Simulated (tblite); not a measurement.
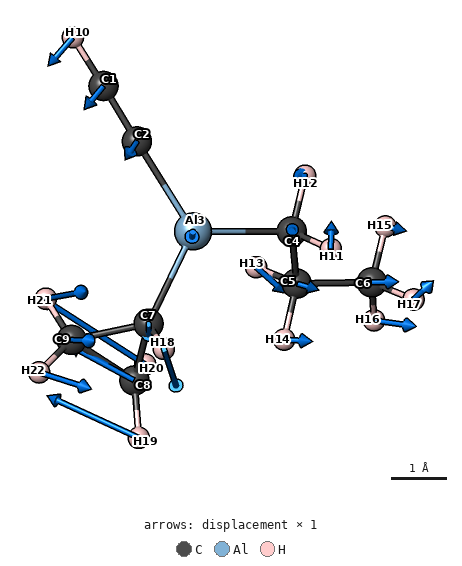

This is a relaxation of C8H13Al. The starting structure is drawn; blue arrows show the displacements, at their true length. The two geometries are superimposed by the best rigid fit.

Style: ball-and-stick. Shown at a tilt.

These are results of GFN2-xTB geometry optimisation, gas phase in tblite, not measurements. 

Describe the change and its energy.

Answer. The atom that moves furthest after the best rigid fit is H20 (2.40 Å). Largest moves by element: H 2.40 Å, C 1.39 Å, Al 0.51 Å. Some distances before and after: C8–H19 1.115 → 1.081 Å, C8–C9 1.512 → 1.484 Å, C6–H15 1.117 → 1.089 Å, C8–H20 1.109 → 1.084 Å. Among the angles between lasting bonds that change: H21–C9–H22 121.6° → 113.5°, C9–C8–H19 113.2° → 118.7°, C2–Al3–C7 119.2° → 114.6°. Among other motions, torsion angles change about Al3–C7 by about 80°, Al3–C4 by about 30°. After 198 geometry steps the energy has fallen by 0.355 eV. The run took 2 s on 1 thread of Arm Neoverse V1 (shared host).
